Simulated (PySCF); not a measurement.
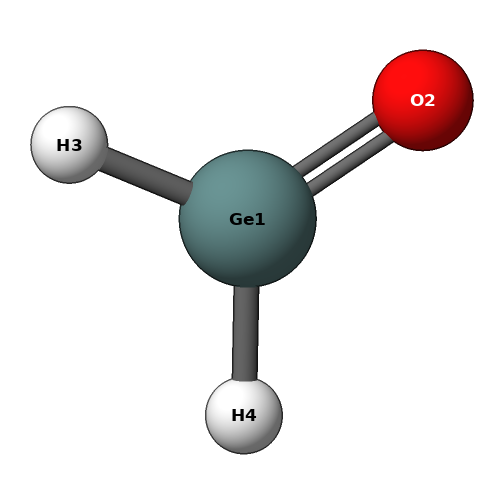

The questions are on Mulliken charges. The computed structure is the end point of a PBE0/def2-TZVP optimisation. Properties computed with RKS-based PBE0, Ge def2-TZVP, O def2-TZVP, H def2-TZVP; non-relativistic; density fitting (PySCF 2.14.0).

Give the Mulliken charges atom by atom.

```csv
atom,value (e)
Ge1,0.45
O2,−0.51
H3,0.03
H4,0.03
```

Mulliken values depend strongly on the basis set and can even reverse the polarity of a bond.

Time and hardware: the PySCF run behind this (4 atoms in its input) took 14 s (wall time) on 4 threads (processor not recorded).
